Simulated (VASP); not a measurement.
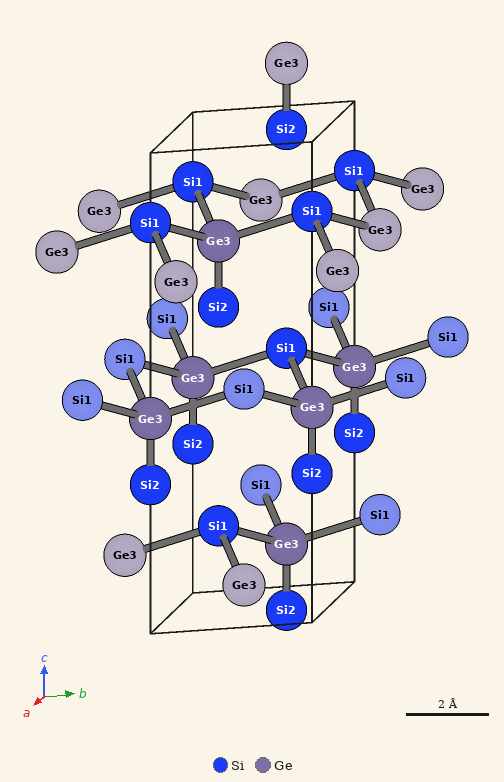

*The input geometry (ball-and-stick view of the cell 3 times as large as that of the calculation, set on its symmetry axes, seen slightly off an axis; neighbours outside the cell are drawn fainter; atoms are numbered from 1 in the order of the input).*

Near neighbours in the crystal (not all of them lie inside the picture): Si has 3 Ge at 2.55 Å; Si has 1 Ge at 1.68 Å; Ge has 4 Si at 1.68 to 2.55 Å.

**Run report: GeSi₂, geometry relaxation (part 1 of 4)**

GeSi₂ (R3m, 3 atoms in the cell), computed with Kohn-Sham DFT of a periodic cell, PBE, VASP PAW PBE potentials, recommended, no spin polarisation (VASP 6.6.1).

The structure was built on a prototype by a generator; it need not be a known phase. The run did not end well.

OSZICAR
```
N       E                     dE             d eps       ncg     rms          rms(c)
DAV:   1     0.135466935034E+03    0.13547E+03   -0.11283E+04   981   0.276E+03
DAV:   2     0.689815739900E+01   -0.12857E+03   -0.12638E+03  1009   0.522E+02
DAV:   3    -0.838649976001E+01   -0.15285E+02   -0.15115E+02  1233   0.118E+02
DAV:   4    -0.881503433700E+01   -0.42853E+00   -0.42821E+00  1177   0.210E+01
DAV:   5    -0.882551033901E+01   -0.10476E-01   -0.10476E-01  1381   0.353E+00    0.676E+00
RMM:   6    -0.815037010171E+01    0.67514E+00   -0.94954E-01  1160   0.761E+00    0.374E+00
RMM:   7    -0.807160158122E+01    0.78769E-01   -0.45207E-01  1179   0.589E+00    0.150E+00
RMM:   8    -0.806574874546E+01    0.58528E-02   -0.84302E-02  1177   0.257E+00    0.334E-01
RMM:   9    -0.806743768083E+01   -0.16889E-02   -0.25041E-02  1217   0.155E+00    0.191E-01
RMM:  10    -0.806745214811E+01   -0.14467E-04   -0.61446E-03  1241   0.732E-01    0.635E-02
RMM:  11    -0.806739578614E+01    0.56362E-04   -0.10532E-03  1025   0.270E-01    0.567E-02
RMM:  12    -0.806742325150E+01   -0.27465E-04   -0.15929E-04   707   0.127E-01
   1 F= -.80674233E+01 E0= -.80563753E+01  d E =-.806742E+01
       N       E                     dE             d eps       ncg     rms          rms(c)
DAV:   1    -0.459032004847E+02   -0.37836E+02   -0.72271E+03   967   0.529E+02    0.448E+01
RMM:   2    -0.155450955621E+02    0.30358E+02   -0.35350E+02  1464   0.163E+02    0.220E+01
RMM:   3    -0.127960048201E+02    0.27491E+01   -0.16635E+02  1108   0.140E+02    0.100E+01
RMM:   4    -0.111345411486E+02    0.16615E+01   -0.23468E+01  1239   0.636E+01    0.695E+00
RMM:   5    -0.105054347375E+02    0.62911E+00   -0.48569E+00  1216   0.192E+01    0.326E+00
RMM:   6    -0.105750103991E+02   -0.69576E-01   -0.13819E+00  1296   0.123E+01    0.108E+00
RMM:   7    -0.106042416914E+02   -0.29231E-01   -0.28100E-01  1191   0.596E+00    0.474E-01
RMM:   8    -0.106208637984E+02   -0.16622E-01   -0.10997E-01  1180   0.356E+00    0.419E-01
RMM:   9    -0.106243129829E+02   -0.34492E-02   -0.34589E-02  1357   0.148E+00    0.224E-01
RMM:  10    -0.106228975050E+02    0.14155E-02   -0.20894E-02  1224   0.179E+00    0.476E-02
RMM:  11    -0.106235174615E+02   -0.61996E-03   -0.56177E-03  1293   0.451E-01    0.241E-02
RMM:  12    -0.106239165702E+02   -0.39911E-03   -0.37358E-03   939   0.232E-01    0.163E-02
RMM:  13    -0.106242729630E+02   -0.35639E-03   -0.34899E-03   685   0.126E-01    0.674E-03
RMM:  14    -0.106246367718E+02   -0.36381E-03   -0.34681E-03   659   0.808E-02    0.333E-03
RMM:  15    -0.106249862042E+02   -0.34943E-03   -0.33224E-03   654   0.726E-02    0.373E-03
RMM:  16    -0.106253070381E+02   -0.32083E-03   -0.30777E-03   614   0.672E-02    0.260E-03
RMM:  17    -0.106256149084E+02   -0.30787E-03   -0.29780E-03   606   0.702E-02    0.325E-03
RMM:  18    -0.106259170747E+02   -0.30217E-03   -0.29503E-03   630   0.789E-02    0.516E-03
RMM:  19    -0.106261950414E+02   -0.27797E-03   -0.27152E-03   555   0.734E-02    0.534E-03
RMM:  20    -0.106264532433E+02   -0.25820E-03   -0.25297E-03   489   0.732E-02    0.656E-03
RMM:  21    -0.106266921452E+02   -0.23890E-03   -0.23331E-03   432   0.781E-02    0.786E-03
RMM:  22    -0.106269056677E+02   -0.21352E-03   -0.21138E-03   472   0.851E-02    0.848E-03
RMM:  23    -0.106271013181E+02   -0.19565E-03   -0.19314E-03   428   0.765E-02    0.940E-03
RMM:  24    -0.106272677455E+02   -0.16643E-03   -0.16557E-03   434   0.770E-02    0.104E-02
RMM:  25    -0.106274232831E+02   -0.15554E-03   -0.15388E-03   438   0.774E-02    0.113E-02
RMM:  26    -0.106275501144E+02   -0.12683E-03   -0.12704E-03   423   0.761E-02    0.121E-02
RMM:  27    -0.106276693389E+02   -0.11922E-03   -0.11995E-03   419   0.743E-02    0.127E-02
RMM:  28    -0.106277611962E+02   -0.91857E-04   -0.92668E-04   407   0.714E-02
   2 F= -.10627761E+02 E0= -.10621629E+02  d E =-.256034E+01
       N       E                     dE             d eps       ncg     rms          rms(c)
DAV:   1    -0.108069167951E+02   -0.17925E+00   -0.11723E+01  1352   0.309E+01    0.139E+00
RMM:   2    -0.107503917602E+02    0.56525E-01   -0.17527E-01  1159   0.422E+00    0.808E-01
RMM:   3    -0.107304040724E+02    0.19988E-01   -0.15965E-01  1152   0.379E+00    0.148E-01
RMM:   4    -0.107339288367E+02   -0.35248E-02   -0.30785E-02  1270   0.194E+00    0.130E-01
RMM:   5    -0.107349538898E+02   -0.10251E-02   -0.50841E-03  1372   0.753E-01    0.938E-02
RMM:   6    -0.107351540210E+02   -0.20013E-03   -0.91340E-04  1026   0.296E-01    0.131E-02
RMM:   7    -0.107351768901E+02   -0.22869E-04   -0.20767E-04   721   0.140E-01
   3 F= -.10735177E+02 E0= -.10728843E+02  d E =-.266775E+01
       N       E                     dE             d eps       ncg     rms          rms(c)
DAV:   1    -0.109409388935E+02   -0.20578E+00   -0.12798E+01  1198   0.323E+01    0.148E+00
RMM:   2    -0.108762230754E+02    0.64716E-01   -0.19024E-01  1163   0.449E+00    0.854E-01
RMM:   3    -0.108540216860E+02    0.22201E-01   -0.16624E-01  1147   0.388E+00    0.150E-01
RMM:   4    -0.108572521769E+02   -0.32305E-02   -0.33174E-02  1276   0.206E+00    0.138E-01
RMM:   5    -0.108580670445E+02   -0.81487E-03   -0.55573E-03  1346   0.791E-01    0.963E-02
RMM:   6    -0.108581086289E+02   -0.41584E-04   -0.11398E-03  1162   0.367E-01    0.198E-02
RMM:   7    -0.108581224537E+02   -0.13825E-04   -0.24358E-04   745   0.160E-01
   4 F= -.10858122E+02 E0= -.10851826E+02  d E =-.279070E+01
       N       E                     dE             d eps       ncg     rms          rms(c)
DAV:   1    -0.917332249411E+01    0.16848E+01   -0.28751E+03  1212   0.144E+03    0.253E+01
RMM:   2    -0.114008837306E+02   -0.22276E+01   -0.18991E+02  1390   0.122E+02    0.111E+01
RMM:   3    -0.119777214474E+02   -0.57684E+00   -0.54842E+01  1138   0.914E+01    0.599E+00
RMM:   4    -0.119450712844E+02    0.32650E-01   -0.65979E+00  1195   0.293E+01    0.507E+00
RMM:   5    -0.122204814499E+02   -0.27541E+00   -0.32399E+00  1201   0.211E+01    0.220E+00
RMM:   6    -0.120968133163E+02    0.12367E+00   -0.11122E+00  1169   0.157E+01    0.140E+00
RMM:   7    -0.121303414690E+02   -0.33528E-01   -0.36237E-01  1187   0.868E+00    0.802E-01
RMM:   8    -0.121220113762E+02    0.83301E-02   -0.19327E-01  1188   0.578E+00    0.534E-01
RMM:   9    -0.121317071563E+02   -0.96958E-02   -0.73702E-02  1364   0.246E+00    0.426E-01
RMM:  10    -0.121275133820E+02    0.41938E-02   -0.11775E-02  1192   0.162E+00    0.239E-01
RMM:  11    -0.121265369572E+02    0.97642E-03   -0.66416E-03  1172   0.105E+00    0.426E-02
RMM:  12    -0.121266719322E+02   -0.13497E-03   -0.16944E-03  1225   0.388E-01    0.285E-02
RMM:  13    -0.121266857701E+02   -0.13838E-04   -0.29878E-04   716   0.221E-01
   5 F= -.12126686E+02 E0= -.12115883E+02  d E =-.405926E+01
       N       E                     dE             d eps       ncg     rms          rms(c)
DAV:   1    -0.157166338131E+02   -0.35900E+01   -0.75368E+02  1191   0.529E+02    0.125E+01
RMM:   2    -0.134315793174E+02    0.22851E+01   -0.29615E+01  1135   0.509E+01    0.639E+00
RMM:   3    -0.127908420311E+02    0.64074E+00   -0.78828E+00  1202   0.322E+01    0.265E+00
RMM:   4    -0.128871484460E+02   -0.96306E-01   -0.15432E+00  1231   0.124E+01    0.196E+00
RMM:   5    -0.129168834557E+02   -0.29735E-01   -0.31795E-01  1310   0.639E+00    0.943E-01
RMM:   6    -0.129224069748E+02   -0.55235E-02   -0.62133E-02  1329   0.225E+00    0.425E-01
RMM:   7    -0.129220902419E+02    0.31673E-03   -0.10017E-02  1205   0.120E+00    0.144E-01
RMM:   8    -0.129223305883E+02   -0.24035E-03   -0.27880E-03  1250   0.506E-01    0.298E-02
RMM:   9    -0.129223571420E+02   -0.26554E-04   -0.46981E-04   919   0.191E-01
   6 F= -.12922357E+02 E0= -.12912919E+02  d E =-.485493E+01
       N       E                     dE             d eps       ncg     rms          rms(c)
DAV:   1    -0.147760477460E+02   -0.18537E+01   -0.11554E+02  1335   0.103E+02    0.657E+00
RMM:   2    -0.136889437985E+02    0.10871E+01   -0.26323E+00  1163   0.152E+01    0.354E+00
RMM:   3    -0.133810949856E+02    0.30785E+00   -0.10906E+00  1170   0.957E+00    0.103E+00
RMM:   4    -0.133835554145E+02   -0.24604E-02   -0.23115E-01  1185   0.627E+00    0.632E-01
RMM:   5    -0.133905570135E+02   -0.70016E-02   -0.78270E-02  1331   0.263E+00    0.481E-01
RMM:   6    -0.133917054723E+02   -0.11485E-02   -0.10196E-02  1154   0.144E+00    0.158E-01
RMM:   7    -0.133916031911E+02    0.10228E-03   -0.43330E-03  1234   0.663E-01    0.260E-02
RMM:   8    -0.133916350766E+02   -0.31885E-04   -0.89874E-04  1060   0.303E-01
   7 F= -.13391635E+02 E0= -.13384753E+02  d E =-.532421E+01
       N       E                     dE             d eps       ncg     rms          rms(c)
DAV:   1    -0.139094283101E+02   -0.51783E+00   -0.28734E+01  1184   0.468E+01    0.339E+00
RMM:   2    -0.136520573465E+02    0.25737E+00   -0.77616E-01  1153   0.877E+00    0.189E+00
RMM:   3    -0.135638806236E+02    0.88177E-01   -0.29902E-01  1168   0.561E+00    0.455E-01
RMM:   4    -0.135641892674E+02   -0.30864E-03   -0.66099E-02  1194   0.347E+00    0.229E-01
RMM:   5    -0.135664976416E+02   -0.23084E-02   -0.26922E-02  1330   0.164E+00    0.204E-01
RMM:   6    -0.135667319938E+02   -0.23435E-03   -0.26350E-03  1183   0.595E-01    0.115E-01
RMM:   7    -0.135668124550E+02   -0.80461E-04   -0.76343E-04  1018   0.291E-01
   8 F= -.13566812E+02 E0= -.13561848E+02  d E =-.549939E+01
       N       E                     dE             d eps       ncg     rms          rms(c)
DAV:   1    -0.136947801190E+02   -0.12805E+00   -0.75417E+00  1268   0.251E+01    0.178E+00
RMM:   2    -0.136237332178E+02    0.71047E-01   -0.19530E-01  1162   0.483E+00    0.965E-01
RMM:   3    -0.136013784982E+02    0.22355E-01   -0.75946E-02  1166   0.291E+00    0.238E-01
RMM:   4    -0.136012622505E+02    0.11625E-03   -0.17098E-02  1198   0.168E+00    0.102E-01
RMM:   5    -0.136017597062E+02   -0.49746E-03   -0.60940E-03  1287   0.867E-01    0.869E-02
RMM:   6    -0.136018534968E+02   -0.93791E-04   -0.11980E-03  1112   0.393E-01    0.523E-02
RMM:   7    -0.136018733384E+02   -0.19842E-04   -0.17002E-04   659   0.145E-01
   9 F= -.13601873E+02 E0= -.13596048E+02  d E =-.553445E+01
       N       E                     dE             d eps       ncg     rms          rms(c)
DAV:   1    -0.136048132571E+02   -0.29598E-02   -0.21859E-01  1329   0.458E+00    0.300E-01
RMM:   2    -0.136028024156E+02    0.20108E-02   -0.55502E-03  1159   0.874E-01    0.161E-01
RMM:   3    -0.136021771977E+02    0.62522E-03   -0.22084E-03  1150   0.513E-01    0.394E-02
RMM:   4    -0.136021687297E+02    0.84680E-05   -0.52459E-04  1012   0.285E-01
  10 F= -.13602169E+02 E0= -.13596226E+02  d E =-.553475E+01
       N       E                     dE             d eps       ncg     rms          rms(c)
DAV:   1    -0.136024458347E+02   -0.26864E-03   -0.12581E-02  1268   0.116E+00    0.766E-02
RMM:   2    -0.136023222488E+02    0.12359E-03   -0.37401E-04   953   0.221E-01    0.410E-02
RMM:   3    -0.136022836639E+02    0.38585E-04   -0.13858E-04   609   0.113E-01
  11 F= -.13602284E+02 E0= -.13596366E+02  d E =-.553486E+01
       N       E                     dE             d eps       ncg     rms          rms(c)
DAV:   1    -0.139046938302E+02   -0.30237E+00   -0.96388E+00  1453   0.490E+01    0.264E+00
RMM:   2    -0.137534291051E+02    0.15126E+00   -0.26699E-01  1163   0.754E+00    0.140E+00
RMM:   3    -0.137044528535E+02    0.48976E-01   -0.14615E-01  1137   0.516E+00    0.226E-01
RMM:   4    -0.137034524079E+02    0.10004E-02   -0.26510E-02  1213   0.197E+00    0.178E-01
RMM:   5    -0.137042195829E+02   -0.76717E-03   -0.94911E-03  1290   0.928E-01    0.115E-01
RMM:   6    -0.137042507175E+02   -0.31135E-04   -0.10554E-03  1110   0.442E-01    0.162E-02
RMM:   7    -0.137042588494E+02   -0.81319E-05   -0.24847E-04   687   0.189E-01
  12 F= -.13704259E+02 E0= -.13698166E+02  d E =-.101975E+00
       N       E                     dE             d eps       ncg     rms          rms(c)
DAV:   1    -0.139467655010E+02   -0.24251E+00   -0.92367E+00  1545   0.467E+01    0.256E+00
RMM:   2    -0.138039749733E+02    0.14279E+00   -0.24922E-01  1156   0.727E+00    0.136E+00
RMM:   3    -0.137576999864E+02    0.46275E-01   -0.14171E-01  1127   0.512E+00    0.213E-01
RMM:   4    -0.137567538298E+02    0.94616E-03   -0.25014E-02  1211   0.191E+00    0.173E-01
RMM:   5    -0.137574560654E+02   -0.70224E-03   -0.87582E-03  1290   0.896E-01    0.116E-01
RMM:   6    -0.137574849617E+02   -0.28896E-04   -0.10546E-03  1110   0.445E-01    0.184E-02
RMM:   7    -0.137574885299E+02   -0.35682E-05   -0.22905E-04   680   0.186E-01
  13 F= -.13757489E+02 E0= -.13751331E+02  d E =-.155205E+00
       N       E                     dE             d eps       ncg     rms          rms(c)
DAV:   1    -0.142885010523E+02   -0.53102E+00   -0.39433E+01  1284   0.106E+02    0.498E+00
RMM:   2    -0.138649709288E+02    0.42353E+00   -0.23403E+00  1142   0.207E+01    0.261E+00
RMM:   3    -0.137188017715E+02    0.14617E+00   -0.78581E-01  1125   0.125E+01    0.383E-01
RMM:   4    -0.137312711024E+02   -0.12469E-01   -0.27162E-01  1314   0.504E+00    0.335E-01
RMM:   5    -0.137333130604E+02   -0.20420E-02   -0.26940E-02  1306   0.166E+00    0.302E-01
RMM:   6    -0.137346496981E+02   -0.13366E-02   -0.16384E-02  1147   0.200E+00    0.227E-01
RMM:   7    -0.137328888080E+02    0.17609E-02   -0.48791E-03  1123   0.100E+00    0.253E-02
RMM:   8    -0.137329363356E+02   -0.47528E-04   -0.13259E-03  1108   0.494E-01    0.396E-02
RMM:   9    -0.137329587870E+02   -0.22451E-04   -0.41010E-04   765   0.233E-01
  14 F= -.13732959E+02 E0= -.13727069E+02  d E =-.130675E+00
       N       E                     dE             d eps       ncg     rms          rms(c)
DAV:   1    -0.141047447186E+02   -0.37181E+00   -0.13725E+01  1323   0.425E+01    0.354E+00
RMM:   2    -0.138489511309E+02    0.25579E+00   -0.55166E-01  1125   0.948E+00    0.181E+00
RMM:   3    -0.137689517886E+02    0.79999E-01   -0.20968E-01  1099   0.525E+00    0.362E-01
RMM:   4    -0.137683810140E+02    0.57077E-03   -0.49104E-02  1231   0.271E+00    0.310E-01
RMM:   5    -0.137694678161E+02   -0.10868E-02   -0.12540E-02  1268   0.109E+00    0.187E-01
RMM:   6    -0.137695844236E+02   -0.11661E-03   -0.21498E-03  1171   0.688E-01    0.398E-02
RMM:   7    -0.137695768204E+02    0.76032E-05   -0.73421E-04   922   0.335E-01
  15 F= -.13769577E+02 E0= -.13763430E+02  d E =-.167293E+00
       N       E                     dE             d eps       ncg     rms          rms(c)
DAV:   1    -0.138664802589E+02   -0.96896E-01   -0.43017E+00  1170   0.183E+01    0.104E+00
RMM:   2    -0.138471051743E+02    0.19375E-01   -0.72241E-02  1144   0.281E+00    0.599E-01
RMM:   3    -0.138400348226E+02    0.70704E-02   -0.30770E-02  1185   0.187E+00    0.136E-01
RMM:   4    -0.138401006700E+02   -0.65847E-04   -0.63887E-03  1198   0.108E+00    0.513E-02
RMM:   5    -0.138403173834E+02   -0.21671E-03   -0.26222E-03  1278   0.541E-01    0.340E-02
RMM:   6    -0.138403299823E+02   -0.12599E-04   -0.17770E-04   673   0.141E-01
  16 F= -.13840330E+02 E0= -.13833448E+02  d E =-.707532E-01
       N       E                     dE             d eps       ncg     rms          rms(c)
DAV:   1    -0.141907830091E+02   -0.35047E+00   -0.40993E+01  1233   0.609E+01    0.318E+00
RMM:   2    -0.140444425726E+02    0.14634E+00   -0.92027E-01  1146   0.911E+00    0.180E+00
RMM:   3    -0.139869572617E+02    0.57485E-01   -0.30908E-01  1172   0.585E+00    0.435E-01
RMM:   4    -0.139893684950E+02   -0.24112E-02   -0.66252E-02  1343   0.286E+00    0.176E-01
```

Time and hardware: the PBE cell relaxation behind this (3 atoms in its input) lasted 2.6 min of wall time on one MPI rank of Intel Xeon 6975P-C (Granite Rapids). The command was `mpirun -np 1 vasp_std > vasp.out`. The host was shared, so the time is rough.
